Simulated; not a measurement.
CH$_{8}$ClNSi$_{2}$ (SMILES N[SiH2]C[SiH2]Cl)

```xyz
13

N    -0.2306    2.3106    1.0359
Si   -0.7585    0.7679    0.3899
C     0.7587   -0.2306   -0.1704
Si    0.4775   -1.9621   -0.8564
Cl   -0.7123   -1.9077   -2.5869
H     0.2672    2.3340    1.9260
H    -0.8952    3.0835    1.0018
H    -1.6549    1.0962   -0.7627
H    -1.5271   -0.1007    1.3557
H     1.4318   -0.3534    0.7004
H     1.3198    0.3677   -0.9080
H     1.7710   -2.6067   -1.2456
H    -0.2270   -2.8333    0.1351
```

Method: RKS revPBE/def2-mTZVP.

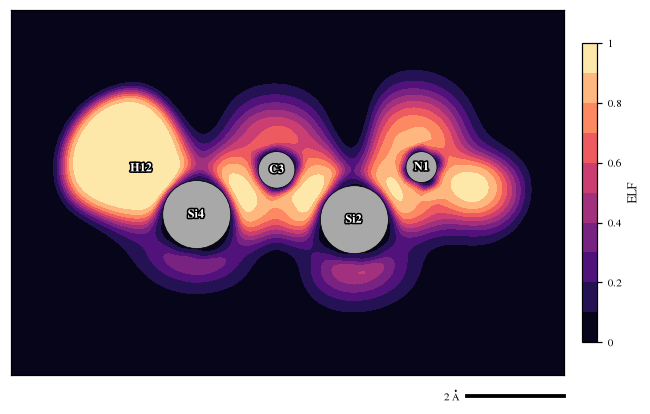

Figure 1. Electron localisation function on the plane of atoms N1, Si2 and C3. Grey discs cover the atomic cores.

Describe what can be read from this map.

Answer.
- Atoms in the plane: N, Si, C and H.
- Si–N (1.75 Å): the ELF peaks at about 0.90 between the atoms; a shared but strongly polarised pair.
- C–Si (1.88 Å): the ELF peaks at about 0.95 between the atoms (a covalent bond).
- Si–H (1.50 Å): the ELF climbs to about 1 towards the hydrogen, as it does in any bond to H.

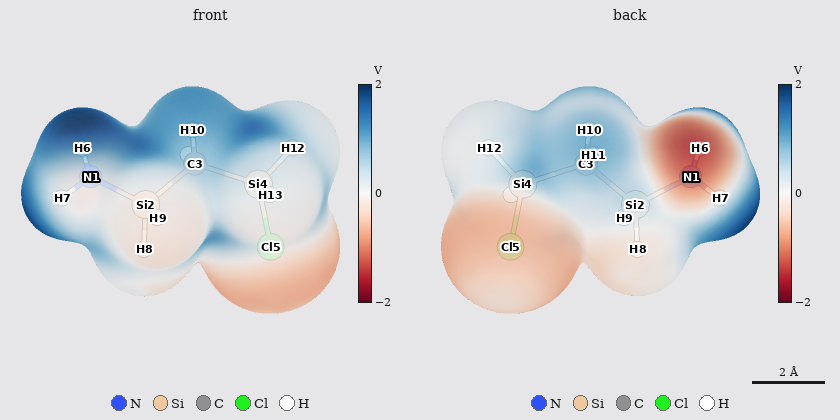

Figure 2. The electrostatic potential painted on the density surface at 0.002 e/bohr³, seen from the front and from behind; the colour scale runs from red (negative) to blue (positive).

Where is the surface potential most negative and most positive?

Answer. The most negative region (about −1.3 V, or −30 kcal/mol for a unit charge) lies over N1, the most positive (about +1.9 V, or +44 kcal/mol for a unit charge) over H6 and H7. N1 is a likely acceptor of a hydrogen bond.

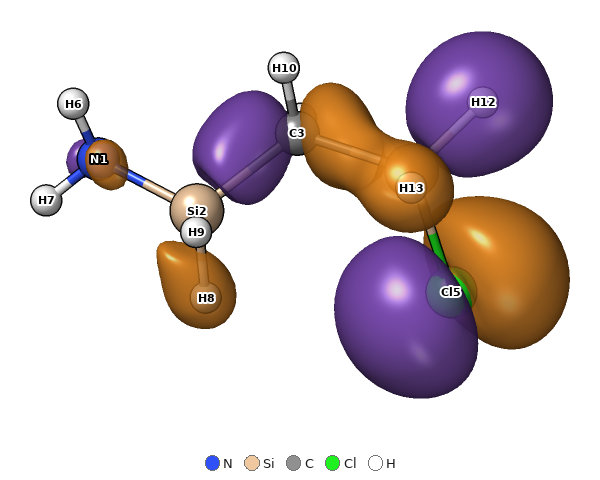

Figure 3. The HOMO−1 at ±0.08 Å⁻³ᐟ² (orange and purple are the two phases), seen across its widest extent.

Describe this orbital and give its energy.

Answer. It lies mainly on Cl5 (about 60 %), H12 (about 10 %) and Si4 (about 10 %). Its energy is −7.25 eV.

The revPBE/def2-mTZVP relaxation behind this (13 atoms in its input) took 59 s (wall time) on 2 threads of Intel Xeon Platinum 8488C (Sapphire Rapids), with a peak memory of 0.2 GiB. Launch command: `dft run input.yaml --threads 2 --pin off --max-ram 3072MiB --backend cpu --events-out ev --progress --plain --runs-dir out`. The host was shared with other jobs. The program was a development build.
